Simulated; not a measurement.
# Ionisation energy of In₂Se₃ quintuple layer bilayer

In₂Se₃ quintuple layer bilayer between vacuum on both sides (r²SCAN-D4, 12 × 12 k-points in the plane). The curve is the electrostatic potential energy of an electron, averaged over planes parallel to the surface; zero is the valence edge.

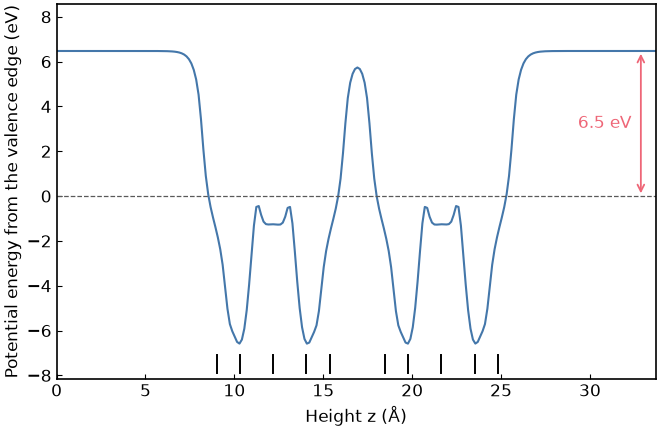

Away from the layers the potential is flat, and its height above the valence edge is the ionisation energy: 6.5 eV on both faces. The ticks at the foot mark the ten atomic layers, 15.8 Å from the first to the last. Near the atoms the curve depends on how their cores are smoothed; only its flat parts count here. The sheet is a model: the run doesn't tell whether it can be made.

Values given without a source come from calculations.

The run (SCF, bands and DOS, r2SCAN-D4, In2Se3, 10 atoms, k-mesh 12×12×1, cutoff 500 eV) took 77 s on 4 threads of Intel Xeon Platinum 8488C (Sapphire Rapids), shared host.
